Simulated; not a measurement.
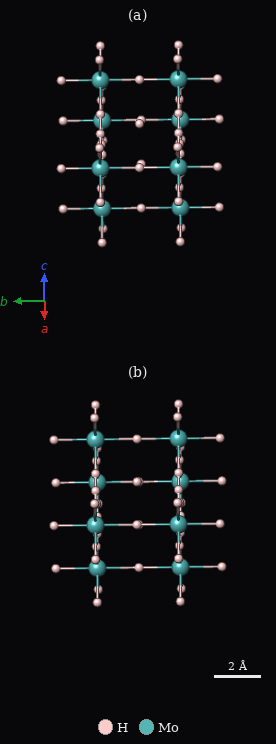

The structure of crystalline MoH6 (a generated structure, set up in P4/mmm) before (top) and after (bottom) a relaxation, at one scale.

Style: ball-and-stick. Shown: the cell of the calculation, from a free direction.

Level of theory: DFT PBE, scalar-relativistic, plane waves, PAW. (plane-wave cutoff 420 eV; k-point mesh 12 × 12 × 8; occupations gaussian; smearing width 0.1 eV; collinear spin; cell and atoms relaxed; force threshold 0.01 eV/Å; at most 80 steps)

Question: Summarise the run.

Answer: The largest moves relative to the cell, 0.057 Å, are those of H atoms. Mo stays in place. The drawn cell changes as follows: a = b 3.451 → 3.667 Å (+6.2 %), c 4.538 → 4.419 Å (−2.6 %); the volume changes by +9.9 %. Among the contacts that change: H–H 1.015 → 0.874 Å, H–Mo 1.726 → 1.833 Å, H–Mo 1.762 → 1.773 Å. The space group stays P4/mmm (No. 123). Over 6 accepted moves (9 points after the start) the energy falls by 27.3 meV per atom. The largest force component goes from 0.25 to 0.00045 eV/Å. Pressure: 3.44 GPa at the start and 0.01 GPa at the end. The line search rejected the trial step at point 2 of the run, counted from 0. The SCF was repeated twice at an unchanged geometry on a basis and grid sized afresh for the cell, which shifted the energy by 1.4 meV per atom at most. The run took 2.6 min on 1 thread of Arm Neoverse V2, on a shared host, peak memory 0.51 GiB.
